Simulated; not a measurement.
# Twisted h-SiC/h-AlN monolayer on bilayer, 38.21°: density of states by layer

Twisted h-SiC/h-AlN monolayer on bilayer, 38.21°. The cell has 42 atoms, relaxed with the functional used here. A revPBE calculation by the program (a plane-wave cutoff of 420 eV and 2 × 2 × 1 k-points).

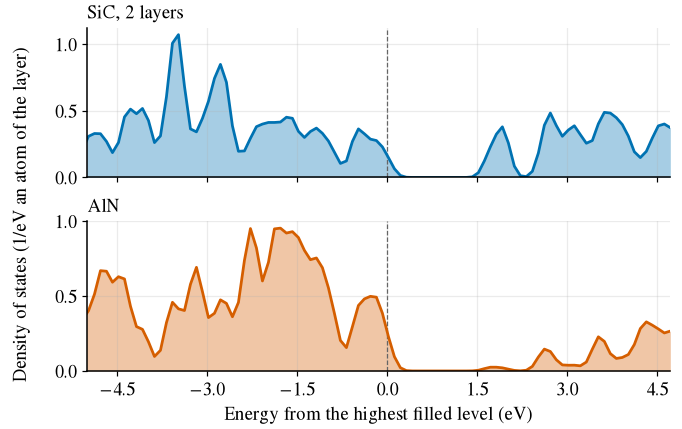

Near the highest filled level the states are shared between the layers. The lowest empty states lie on SiC (96 % of those in the first 0.3 eV). The gap of the stack is 1.7 eV. Gaps from revPBE are as a rule too small.

Measured cost: 21 s on 4 threads of Arm Neoverse V1, shared host (SCF and DOS, revPBE+D3(BJ), AlSi2C2N, 42 atoms, k-mesh 2×2×1, cutoff 420 eV).
